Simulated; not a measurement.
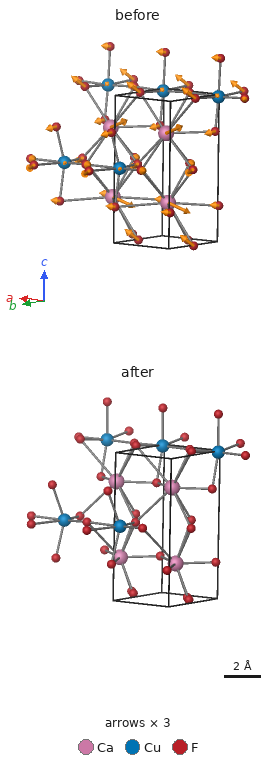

The structure of crystalline CaCuF₃ (a generated structure, set up in P1) (coarse preliminary run) before (top) and after (bottom) a relaxation, at one scale. The orange arrows give the displacements (the part carried along by the change of the cell is left out), 3 times their true length.

A ball-and-stick model of the cell of the calculation, repeated 2 × 1 × 1 with one cell outlined, seen from a free direction.

The calculation used an electronic-structure code, DFT PBE, scalar-relativistic, plane waves, PAW. (plane-wave cutoff 420 eV; k-point mesh 6 × 6 × 4; occupations gaussian; smearing width 0.2 eV; no spin polarisation; cell and atoms relaxed; force threshold 0.025 eV/Å; at most 60 steps)

### Summarise the run.

The run was cut off at its time limit before the relaxation converged, so the last structure is only a point on the way. After 3 geometry steps the energy has fallen by 2.313 eV per cell of the calculation. Largest force component: 5 eV/Å at the start, 0.78 eV/Å at the end. The pressure goes from 6.45 to 2.10 GPa. The atom that moves furthest relative to the cell is a Ca atom (0.47 Å along [−3 −2 −1]). Largest moves by element: Ca 0.47 Å, F 0.38 Å, Cu 0.10 Å. The volume changes by +2.7 %, with a 4.025 → 4.076 Å (+1.3 %), b 4.205 → 4.252 Å (+1.1 %), c 8.253 → 8.281 Å (+0.3 %), α 91.0° → 92.5°, β 89.9° → 89.6°, γ 90.2° → 91.0°. Near-neighbour distances that change, for instance: Ca–F 2.982 → 3.595 Å, Ca–F 2.841 → 2.245 Å, Ca–F 2.943 → 3.523 Å, Ca–F 2.896 → 3.456 Å. Among the angles between lasting bonds that change: Ca–F–Ca 99.4° → 126.6°, F–Ca–F 99.4° → 126.6°, Ca–F–Ca 87.3° → 106.5°. The space group stays P1 (No. 1). The run took 5.4 min on 1 thread of Intel(R) Xeon(R) Platinum 8375C CPU @ 2.90GHz (Ice Lake), with other jobs on the host, peak memory 0.74 GiB.
